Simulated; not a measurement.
# Wurtzite SiC, size series (300 atoms) under strain, part 2 of 3

How stiff is wurtzite SiC, size series (300 atoms), and how do its levels respond to strain?

Kohn-Sham DFT, PBE, PAW (set soft_2), plane waves.

The cell: 150 Si and 150 C. The Brillouin zone is sampled at Γ only.

So far. Step 2 (Single point at the start): The r.m.s. force at the start is 2.8 eV/Å. Step 3 (Cell and atoms relaxed): The relaxation converged after 5 steps, with a largest force component of 3.6e-4 eV/Å.

**4. Single point at the relaxed geometry**

One more single point at the end of the walk gives the fuller output and checks the residual forces.

input.yaml

```yaml
crystal:
  lattice:
    - [15.46396, 0.0, 0.0]
    - [-7.73198, 13.39218, 0.0]
    - [0.0, 0.0, 15.21653]
  atoms:
    - { symbol: Si, position: [0.99944, 0.99982, 0.00038] }
    - { symbol: C, position: [0.06611, 0.13315, 0.04169] }
    - { symbol: Si, position: [0.06611, 0.13315, 0.16705] }
    - { symbol: C, position: [0.99944, 0.99981, 0.20836] }
    - { symbol: Si, position: [0.99944, 0.99981, 0.33371] }
    - { symbol: C, position: [0.06611, 0.13315, 0.37502] }
    [... 288 atom lines left out ...]
    - { symbol: Si, position: [0.86611, 0.93315, 0.50038] }
    - { symbol: C, position: [0.79944, 0.79981, 0.54169] }
    - { symbol: Si, position: [0.79944, 0.79981, 0.66705] }
    - { symbol: C, position: [0.86611, 0.93315, 0.70836] }
    - { symbol: Si, position: [0.86611, 0.93315, 0.83371] }
    - { symbol: C, position: [0.79944, 0.79982, 0.87502] }
kpoints:
  mp_grid: { grid: [1, 1, 1] }
hamiltonian:
  xc: pbe
scf:
  occupations: { method: fixed }
output:
  forces: true
  stress: true
  populations: true
  dos:
    method: { smearing: { sigma: 0.15 } }
    de: 0.1
    projected: { site_lists: { C: [C], Si: [Si] } }
  eigenvalues: true
  write_density: true
  write_potential: true
  volumetric_format: npy
```

Launch:

```sh
$ dft run input.yaml --threads 4 --pin off --max-ram 8192MiB --backend cpu --events-out ev --progress --plain --runs-dir out
```

Numbers of over 12 decimals in the logs are rounded to 6 here.

What it wrote:

```text
Warning: at least one further symmetry operation maps every atom of the structure, as the run holds it, onto an atom to within 1.05e-5 (fractional), and is not used: to satisfy it, and what else the atoms miss by up to 2.00e-5, twice crystal.symmetry.tolerance (1.0e-5), an atom would have to move by the tolerance or more, and atoms are only ever moved by less. [...]
Warning: 145 further operations each map every atom onto an atom to within the bar at which the run's group was sought, crystal.symmetry.tolerance = 1.0e-5 (fractional) or twice it, and were not used: together with those that the run uses (1 unitary) they do not form a group (the best of them misses by 7.33e-6). [...]
[...]
Crystal: 300 atoms, lattice volume = 3151.285 Å³
Basis set: ecut = 420 eV, 61611 PW (Γ), exchange–correlation on 216×216×216 points (8 copies of the dense FFT grid, shifted against one another)
Bands: 900, of which v1, the nominal top of the filled ones, is band 600 counted from 1 (599 counted from 0)
Symmetry: 1 space group operations
[...]
k-points: 1
[...]
SCF iter   1: F=—  HF=-133070.000160 eV  |F-HF|=—  |Δ(HF+E_count)|=         —  Δρ=1.90e-3  dr2=9.40e-2  ethr=1.77e-3  ⟨swp⟩=5.0  Hψ=3439  notcnv=0  defer=288
[...]
SCF iter   7: F=-133070.014691 eV  HF=-133070.014691 eV  |F-HF|=6.64e-9  |Δ(HF+E_count)|=   2.94e-8  Δρ=7.25e-7  dr2=1.75e-8  ethr=8.33e-12  ⟨swp⟩=18.0  Hψ=7415  notcnv=0
SCF 1 converged in 7 iterations: F = -133070.014691 eV  dr2 = 1.75e-8
[...]
SCF converged after 7 iterations
Free energy (F): -133070.014691 eV
[...]
Internal energy: -133070.014691 eV  (E = F + TS)
E sigma→0 (E₀):  -133070.014691 eV
Fermi energy:    9.443113 eV
[...]
--- Forces (eV/Å), atoms counted from 1 ---
  atom   1  Si     0.00135311    -0.00130696    -0.00053326
  atom   2  C     -0.00107936     0.00040471     0.00048434
  atom   3  Si    -0.00100711    -0.00078236    -0.00067219
  atom   4  C     -0.00020296     0.00197535    -0.00130164
  atom   5  Si    -0.00027433     0.00175569     0.00160397
  atom   6  C      0.00003032    -0.00155450     0.00061624
  atom   7  Si    -0.00006697    -0.00151452    -0.00058960
  atom   8  C      0.00006341     0.00151014     0.00057528
  atom   9  Si     0.00006256     0.00136892    -0.00098166
  atom  10  C     -0.00001340    -0.00141763    -0.00128041
  atom  11  Si    -0.00104475    -0.00083345     0.00186161
  atom  12  C     -0.00029803     0.00206481     0.00090242
  atom  13  Si     0.00120211    -0.00068737    -0.00061700
  atom  14  C     -0.00112020     0.00036674     0.00081860
[...]
atom 299  Si    -0.00132908     0.00037565     0.00155818
  atom 300  C      0.00136106    -0.00088838     0.00080730
  max |Σ_I F_I| component: 8.21e-5 eV/Å
--- Stress (GPa, compression-positive) ---
        0.001194       0.001187      -0.000379
        0.001187      -0.005218       0.000731
       -0.000379       0.000731       0.006048
  P = ⅓ Tr σ = 0.0007 GPa (0.007 kbar)
--- Band table (eV) ---
[...]
--- Löwdin populations: 300 sites ---
  site symbol       q [e]
     0     Si      2.9330
     1      C      4.9887
     2     Si      2.9330
[...]
299      C      4.9888
  spilling = 0.009781 (of n_electrons = 1200.000000)
```

Elapsed: 2.5 min, on 4 threads of Arm Neoverse V2, shared host; peak memory 5.3 GiB; 9.9 min of CPU time.

The program notes that the atoms just miss a symmetry operation. Further notices: symmetry narrowed to a group.

The run gave:

```
free energy                                      : -133070.0147 eV
free energy per atom                             : -443.5667 eV/atom
SCF cycles                                       : 7
pressure                                         : 0.0006746 GPa
r.m.s. force component                           : 0.00112 eV/Å
longest force                                    : 0.00324 eV/Å
Fermi energy                                     : 9.443 eV
gap (highest filled to lowest empty level) : 2.916 eV
spilling of the projection                       : 0.009781
```

Löwdin charges by element (they lack the spilled electrons, 0.039 e an atom on average):

| element | coordination | atoms | mean charge (e) | spread | least | most |
| --- | --- | --- | --- | --- | --- | --- |
| C | all | 150 | -0.989 | 0 | -0.989 | -0.989 |
| Si | all | 150 | 1.07 | 0 | 1.07 | 1.07 |

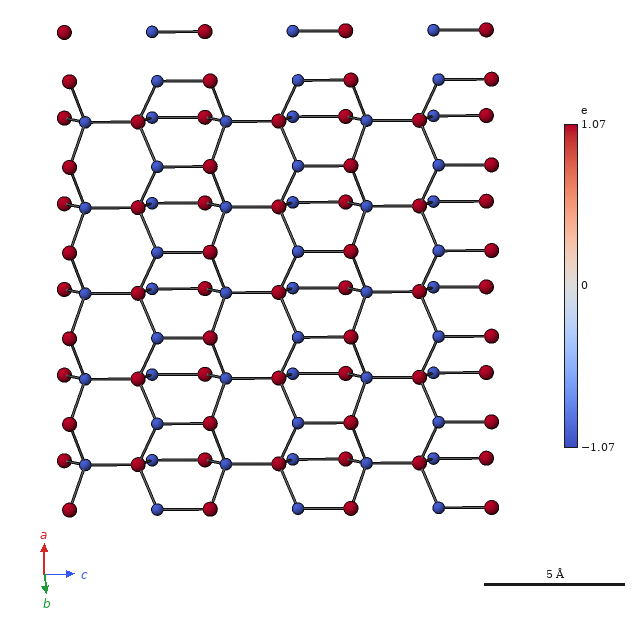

Atoms coloured by Löwdin charge. Drawn is a slice 4 Å thick, seen along the normal of the ac plane. Bonds to atoms that aren't drawn are left out.

States in the cell by windows of 1 eV, zero at the Fermi level; the larger projections on atomic orbitals stand beside the total:

| from (eV) | to (eV) | total | C p | Si p | Si s | C s |
| --- | --- | --- | --- | --- | --- | --- |
| -10 | -9 | 0.0 | 0.0 | 0.0 | 0.0 | 0.0 |
| -9 | -8 | 12.8 | 6.4 | 2.8 | 3.3 | 0.2 |
| -8 | -7 | 107.6 | 53.8 | 16.5 | 32.1 | 4.8 |
| -7 | -6 | 65.1 | 31.8 | 11.7 | 12.8 | 8.4 |
| -6 | -5 | 119.5 | 61.7 | 33.0 | 12.9 | 11.1 |
| -5 | -4 | 45.8 | 25.8 | 15.7 | 1.7 | 2.2 |
| -4 | -3 | 171.1 | 102.3 | 47.8 | 11.2 | 8.1 |
| -3 | -2 | 128.1 | 84.3 | 35.8 | 3.2 | 3.2 |
| -2 | -1 | 184.4 | 135.9 | 43.1 | 1.4 | 1.2 |
| -1 | 0 | 62.2 | 51.7 | 8.7 | 0.2 | 0.0 |
| 0 | 1 | 3.3 | 3.1 | 0.1 | 0.0 | 0.0 |
| 1 | 2 | 0.0 | 0.0 | 0.0 | 0.0 | 0.0 |
| 2 | 3 | 19.1 | 2.3 | 8.5 | 2.0 | 2.5 |
| 3 | 4 | 64.4 | 5.6 | 28.2 | 6.2 | 12.3 |
| 4 | 5 | 100.5 | 13.9 | 45.9 | 10.6 | 12.8 |

With fixed occupations the program's Fermi level is the highest filled level; weight inside the gap is the broadening of levels at its edges.

Between -16 and -10 eV lie 300 more states.

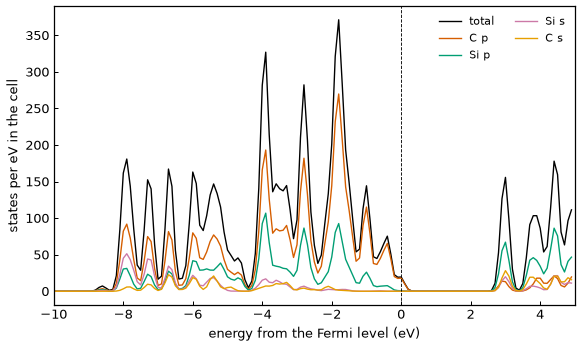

Total and projected density of states, with the broadening of the input.

The levels nearest the highest filled one (over half full), pooled over k-points and spins:

| level less the highest filled one (eV) | occupation |
| --- | --- |
| -0.371 | 2 |
| -0.371 | 2 |
| -0.371 | 2 |
| -0.0963 | 2 |
| -3.0e-4 | 2 |
| 0 | 2 |
| 2.92 | 0 |
| 2.92 | 0 |
| 2.92 | 0 |
| 2.92 | 0 |
| 2.92 | 0 |
| 2.92 | 0 |

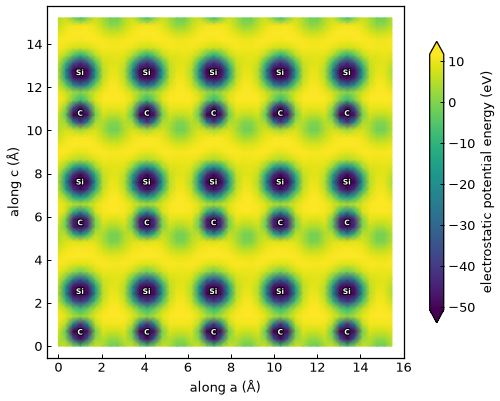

Electrostatic potential energy in the ac plane at fractional y = 0.133, with atoms of C and Si within 0.2 Å of it. With pseudopotentials it is smooth inside the atoms' cores, unlike the true potential.

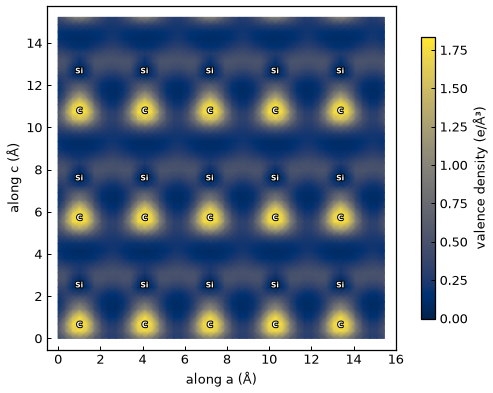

Valence density in the ac plane at fractional y = 0.133, with atoms of C and Si within 0.2 Å of it. It is the smooth field of the valence electrons, not physical close to the nuclei.

The highest filled and lowest empty levels differ by 2.92 eV at Γ alone; the mesh holds the band edges only if they fold onto it, so the gap at this level can be narrower or closed, while semilocal functionals tend to narrow gaps against experiment. Mean Löwdin charges: C -0.99, Si +1.07 e (they miss 0.98 % of the electrons, so they add up to more than the cell's charge). The largest share in the top eV of filled states is C p (86 % of the projected weight), and in the lowest eV of empty states Si p (54 % of the projected weight).

**5. Volume -3 %**

The relaxed cell is scaled evenly and the atoms are relaxed again; the stress at the end gives one point of P(V).

input.yaml, the sections that differ from step 4:

```yaml
crystal:
  lattice:
    - [15.30775, 0.0, 0.0]
    - [-7.65387, 13.2569, 0.0]
    - [0.0, 0.0, 15.06282]
  atoms:
    [... the 300 atom lines of step 4 ...]
output:
  forces: true
  eigenvalues: true
  stress: true
relax:
  f_tol: 0.05
  max_steps: 70
# kpoints, hamiltonian, scf: as in step 4
```

What it wrote:

```text
[...]
Warning: output.stress: scf.convergence.dr2_threshold = 1e-7 eV (the SCF's general default) is looser than the 1.08e-8 eV advised for a printed stress (1e-10 eV for each atom of the cell: 300, of which 108 are counted). What an SCF threshold leaves in a stress goes as its square root, and in the free energy as the threshold itself, and one threshold admits the most on a small cell: [...]
[...]
Crystal: 300 atoms, lattice volume = 3056.748 Å³
Basis set: ecut = 420 eV, 59787 PW (Γ), exchange–correlation on 216×216×216 points (8 copies of the dense FFT grid, shifted against one another)
Bands: 900, of which v1, the nominal top of the filled ones, is band 600 counted from 1 (599 counted from 0)
Symmetry: 1 space group operations
[...]
k-points: 1
[...]
SCF iter   1: F=—  HF=-133068.010768 eV  |F-HF|=—  |Δ(HF+E_count)|=         —  Δρ=1.76e-3  dr2=6.95e-2  ethr=1.77e-3  ⟨swp⟩=5.0  Hψ=3433  notcnv=0  defer=293
[...]
SCF iter   5: F=-133068.028221 eV  HF=-133068.028220 eV  |F-HF|=1.08e-6  |Δ(HF+E_count)|=   7.26e-6  Δρ=9.17e-6  dr2=2.27e-6  ethr=1.75e-9  ⟨swp⟩=2.0  Hψ=1224  notcnv=0  defer=294
SCF iter   6: F=-133068.028221 eV  HF=-133068.028221 eV  |F-HF|=1.06e-8  |Δ(HF+E_count)|=   1.61e-6  Δρ=1.87e-6  dr2=1.21e-7  ethr=1.89e-10  ⟨swp⟩=11.0  Hψ=5425  notcnv=0
SCF 1 converged in 6 iterations: F = -133068.028221 eV  dr2 = 1.21e-7
[...]
relax step   1: F+E_penalty+E_count = -133068.02822130 eV  Δ(F+E_penalty+E_count) = +0.000e0 eV  max|allowed force component| = 5.817e-3 eV/Å  Δτ_max = 0.0000 Å  (6 SCF iters, dr2 threshold 6.25e-5 eV, accepted)
[...]
SCF iter   3: F=-133068.028221 eV  HF=-133068.028221 eV  |F-HF|=1.46e-8  |Δ(HF+E_count)|=   1.36e-8  Δρ=1.31e-6  dr2=2.71e-8  ethr=5.11e-12  ⟨swp⟩=1.0  Hψ=1528  notcnv=0
SCF 2 converged in 3 iterations: F = -133068.028221 eV  dr2 = 2.71e-8
relax step   2: F+E_penalty+E_count = -133068.02822133 eV  Δ(F+E_penalty+E_count) = -2.960e-8 eV  max|allowed force component| = 5.824e-3 eV/Å  Δτ_max = 0.0000 Å  (3 SCF iters, accepted)
SCF converged after 3 iterations
Free energy (F): -133068.028221 eV
[...]
Internal energy: -133068.028221 eV  (E = F + TS)
E sigma→0 (E₀):  -133068.028221 eV
Fermi energy:    9.830685 eV
[...]
Σ components = -133068.028221   (vs F -133068.028221, Δ=0.00e0)
--- Forces (eV/Å), atoms counted from 1 ---
  atom   1  Si     0.00143364    -0.00135851    -0.00472713
  atom   2  C     -0.00118390     0.00047121     0.00469562
  atom   3  Si    -0.00111653    -0.00083889    -0.00483383
  atom   4  C     -0.00022133     0.00211548     0.00271678
[...]
atom 300  C      0.00146132    -0.00094640     0.00502839
  max |Σ_I F_I| component: 1.27e-3 eV/Å
--- Stress (GPa, compression-positive) ---
        6.972498       0.001352      -0.000455
        0.001352       6.964713       0.000876
       -0.000455       0.000876       6.790872
  P = ⅓ Tr σ = 6.9094 GPa (69.094 kbar)
--- Band table (eV) ---
[...]
--- Relaxed structure (2 steps of the walk, 2 accepted, 0 SCFs on fresh bases) ---
  F+E_penalty+E_count = -133068.02822133 eV   max|allowed force component| = 5.824e-3 eV/Å
  atoms:
    - { symbol: Si, position: [0.999440, 0.999820, 0.00038] }
    - { symbol: C, position: [0.06611, 0.13315, 0.041690] }
    - { symbol: Si, position: [0.06611, 0.13315, 0.167050] }
    - { symbol: C, position: [0.999440, 0.99981, 0.208360] }
[...]
- { symbol: C, position: [0.799440, 0.79982, 0.875020] }
```

Run time: 3 min. Hardware: 4 threads; peak memory 5.2 GiB.

The program notes that the SCF threshold is loose for the stress.

The relaxation converged after 2 steps, 0 eV below its start, with a largest force component of 0.0058 eV/Å.

Volume -3 %: the energy stands 1.99 eV above that of the reference, at a pressure of 6.91 GPa.

**6. Volume +3 %**

The relaxed cell is scaled to another volume.

Input and log are left out; they have the form of those shown for this kind of step.

Elapsed: 3.2 min, on 4 threads of Arm Neoverse V2, shared host; peak memory 5.4 GiB.

The relaxation converged after 2 steps, 0 eV below its start, with a largest force component of 0.0062 eV/Å.

Volume +3 %: the energy stands 1.80 eV above that of the reference, at a pressure of -5.96 GPa.

**7. Volume -6 %**

The relaxed cell is scaled to another volume.

input.yaml, the sections that differ from step 5:

```yaml
crystal:
  lattice:
    - [15.14828, 0.0, 0.0]
    - [-7.57414, 13.11879, 0.0]
    - [0.0, 0.0, 14.9059]
  atoms:
    [... the 300 atom lines of step 4 ...]
# kpoints, hamiltonian, scf, output, relax: as in step 5
```

What it wrote:

```text
[...]
Crystal: 300 atoms, lattice volume = 2962.206 Å³
Basis set: ecut = 420 eV, 57871 PW (Γ), exchange–correlation on 216×216×200 points (8 copies of the dense FFT grid, shifted against one another)
Bands: 900, of which v1, the nominal top of the filled ones, is band 600 counted from 1 (599 counted from 0)
Symmetry: 1 space group operations
[...]
k-points: 1
[...]
SCF iter   1: F=—  HF=-133061.622281 eV  |F-HF|=—  |Δ(HF+E_count)|=         —  Δρ=1.66e-3  dr2=4.94e-2  ethr=1.77e-3  ⟨swp⟩=5.0  Hψ=3421  notcnv=0  defer=294
[...]
SCF iter   5: F=-133061.637748 eV  HF=-133061.637745 eV  |F-HF|=2.52e-6  |Δ(HF+E_count)|=   1.94e-5  Δρ=1.05e-5  dr2=2.83e-6  ethr=6.96e-9  ⟨swp⟩=2.0  Hψ=1212  notcnv=0  defer=294
SCF iter   6: F=-133061.637748 eV  HF=-133061.637748 eV  |F-HF|=4.07e-8  |Δ(HF+E_count)|=   2.90e-6  Δρ=2.27e-6  dr2=1.59e-7  ethr=2.36e-10  ⟨swp⟩=11.0  Hψ=6016  notcnv=0
SCF 1 converged in 6 iterations: F = -133061.637748 eV  dr2 = 1.59e-7
[...]
relax step   1: F+E_penalty+E_count = -133061.63774833 eV  Δ(F+E_penalty+E_count) = +0.000e0 eV  max|allowed force component| = 1.017e-2 eV/Å  Δτ_max = 0.0000 Å  (6 SCF iters, dr2 threshold 6.25e-5 eV, accepted)
[...]
SCF iter   3: F=-133061.637748 eV  HF=-133061.637748 eV  |F-HF|=8.61e-9  |Δ(HF+E_count)|=   6.40e-9  Δρ=2.04e-6  dr2=8.46e-8  ethr=8.33e-12  ⟨swp⟩=4.0  Hψ=2817  notcnv=0
SCF 2 converged in 3 iterations: F = -133061.637748 eV  dr2 = 8.46e-8
relax step   2: F+E_penalty+E_count = -133061.63774836 eV  Δ(F+E_penalty+E_count) = -3.303e-8 eV  max|allowed force component| = 1.019e-2 eV/Å  Δτ_max = 0.0000 Å  (3 SCF iters, accepted)
SCF converged after 3 iterations
Free energy (F): -133061.637748 eV
[...]
Internal energy: -133061.637748 eV  (E = F + TS)
E sigma→0 (E₀):  -133061.637748 eV
Fermi energy:    10.239678 eV
[...]
Σ components = -133061.637748   (vs F -133061.637748, Δ=0.00e0)
--- Forces (eV/Å), atoms counted from 1 ---
  atom   1  Si     0.00152979    -0.00142526    -0.00900248
  atom   2  C     -0.00130017     0.00054625     0.00900271
  atom   3  Si    -0.00124807    -0.00089396    -0.00909120
  atom   4  C     -0.00022791     0.00226584     0.00678169
[...]
atom 300  C      0.00157317    -0.00102771     0.00929188
  max |Σ_I F_I| component: 3.02e-4 eV/Å
--- Stress (GPa, compression-positive) ---
       15.047544       0.001735      -0.000541
        0.001735      15.038465       0.001041
       -0.000541       0.001041      14.645111
  P = ⅓ Tr σ = 14.9104 GPa (149.104 kbar)
--- Band table (eV) ---
[...]
--- Relaxed structure (2 steps of the walk, 2 accepted, 0 SCFs on fresh bases) ---
  F+E_penalty+E_count = -133061.63774836 eV   max|allowed force component| = 1.019e-2 eV/Å
  atoms:
    - { symbol: Si, position: [0.999440, 0.99982, 0.00038] }
    - { symbol: C, position: [0.066110, 0.133150, 0.041690] }
    - { symbol: Si, position: [0.066110, 0.133150, 0.167050] }
    - { symbol: C, position: [0.999440, 0.99981, 0.208360] }
[...]
- { symbol: C, position: [0.799440, 0.799820, 0.875020] }
```

It took 2.8 min on 4 threads; peak memory 5 GiB.

The relaxation converged after 2 steps, 0 eV below its start, with a largest force component of 0.010 eV/Å.

Volume -6 %: the energy stands 8.38 eV above that of the reference, at a pressure of 14.9 GPa.

**8. Volume +6 %**

The relaxed cell is scaled to another volume.

Input and log are left out; they have the form of those shown for this kind of step.

Run time: 3.1 min. Hardware: 4 threads of Arm Neoverse V2, shared host; peak memory 5.5 GiB; 12 min of CPU time.

The relaxation converged after 2 steps, 1.0e-6 eV below its start, with a largest force component of 0.010 eV/Å.

Volume +6 %: the energy stands 6.87 eV above that of the reference, at a pressure of -11.1 GPa.

**9. Volume -10 %**

The relaxed cell is scaled to another volume.

input.yaml, the sections that differ from step 7:

```yaml
crystal:
  lattice:
    - [14.93029, 0.0, 0.0]
    - [-7.46514, 12.93001, 0.0]
    - [0.0, 0.0, 14.6914]
  atoms:
    [... the 300 atom lines of step 4 ...]
# kpoints, hamiltonian, scf, output, relax: as in step 7
```

What it wrote:

```text
[...]
Crystal: 300 atoms, lattice volume = 2836.157 Å³
Basis set: ecut = 420 eV, 55411 PW (Γ), exchange–correlation on 200×200×200 points (8 copies of the dense FFT grid, shifted against one another)
Bands: 900, of which v1, the nominal top of the filled ones, is band 600 counted from 1 (599 counted from 0)
Symmetry: 1 space group operations
[...]
k-points: 1
[...]
SCF iter   1: F=—  HF=-133045.078105 eV  |F-HF|=—  |Δ(HF+E_count)|=         —  Δρ=1.71e-3  dr2=3.73e-2  ethr=1.77e-3  ⟨swp⟩=5.0  Hψ=3473  notcnv=0  defer=294
[...]
SCF iter   5: F=-133045.086952 eV  HF=-133045.086950 eV  |F-HF|=1.98e-6  |Δ(HF+E_count)|=   3.65e-8  Δρ=1.21e-5  dr2=3.37e-6  ethr=4.38e-9  ⟨swp⟩=2.0  Hψ=1206  notcnv=0  defer=294
SCF iter   6: F=-133045.086952 eV  HF=-133045.086952 eV  |F-HF|=6.60e-8  |Δ(HF+E_count)|=   2.42e-6  Δρ=1.61e-6  dr2=6.37e-8  ethr=2.81e-10  ⟨swp⟩=11.0  Hψ=5612  notcnv=0
SCF 1 converged in 6 iterations: F = -133045.086952 eV  dr2 = 6.37e-8
[...]
relax step   1: F+E_penalty+E_count = -133045.08695244 eV  Δ(F+E_penalty+E_count) = +0.000e0 eV  max|allowed force component| = 1.631e-2 eV/Å  Δτ_max = 0.0000 Å  (6 SCF iters, dr2 threshold 6.25e-5 eV, accepted)
[...]
SCF iter   3: F=-133045.086952 eV  HF=-133045.086952 eV  |F-HF|=3.78e-9  |Δ(HF+E_count)|=   3.46e-9  Δρ=2.02e-6  dr2=7.21e-8  ethr=8.33e-12  ⟨swp⟩=4.0  Hψ=2388  notcnv=0
SCF 2 converged in 3 iterations: F = -133045.086952 eV  dr2 = 7.21e-8
relax step   2: F+E_penalty+E_count = -133045.08695241 eV  Δ(F+E_penalty+E_count) = +2.526e-8 eV  max|allowed force component| = 1.633e-2 eV/Å  Δτ_max = 0.0000 Å  (3 SCF iters, accepted)
SCF converged after 3 iterations
Free energy (F): -133045.086952 eV
[...]
Internal energy: -133045.086952 eV  (E = F + TS)
E sigma→0 (E₀):  -133045.086952 eV
Fermi energy:    10.820593 eV
[...]
Σ components = -133045.086952   (vs F -133045.086952, Δ=0.00e0)
--- Forces (eV/Å), atoms counted from 1 ---
  atom   1  Si     0.00166259    -0.00151044    -0.01503150
  atom   2  C     -0.00146287     0.00064643     0.01505409
  atom   3  Si    -0.00142952    -0.00098689    -0.01506205
  atom   4  C     -0.00025062     0.00249999     0.01249399
[...]
atom 300  C      0.00173153    -0.00114040     0.01534943
  max |Σ_I F_I| component: 5.74e-5 eV/Å
--- Stress (GPa, compression-positive) ---
       27.857417       0.002075      -0.000677
        0.002075      27.845844       0.001294
       -0.000677       0.001294      27.093432
  P = ⅓ Tr σ = 27.5989 GPa (275.989 kbar)
--- Band table (eV) ---
[...]
--- Relaxed structure (2 steps of the walk, 2 accepted, 0 SCFs on fresh bases) ---
  F+E_penalty+E_count = -133045.08695241 eV   max|allowed force component| = 1.633e-2 eV/Å
  atoms:
    - { symbol: Si, position: [0.999440, 0.999820, 0.00038] }
    - { symbol: C, position: [0.066110, 0.133150, 0.041690] }
    - { symbol: Si, position: [0.066110, 0.133150, 0.167050] }
    - { symbol: C, position: [0.999440, 0.999810, 0.208360] }
[...]
- { symbol: C, position: [0.799440, 0.799820, 0.875020] }
```

Run time: 2.7 min. Hardware: 4 threads; peak memory 4.8 GiB.

The relaxation converged after 2 steps, 0 eV below its start, with a largest force component of 0.016 eV/Å.

Volume -10 %: the energy stands 24.9 eV above that of the reference, at a pressure of 27.6 GPa.

(Part 2 of 3 ends here.)

[Logs are printed without paths, hosts, clocks, repeated set-up lines and the standing remarks that a program may print on its own settings, such as how far it seeks lower states.]

[Hosts, paths, dates, database ids (printed as entryN), source tags and the programs' standing remarks are cut or masked in the printed files.]
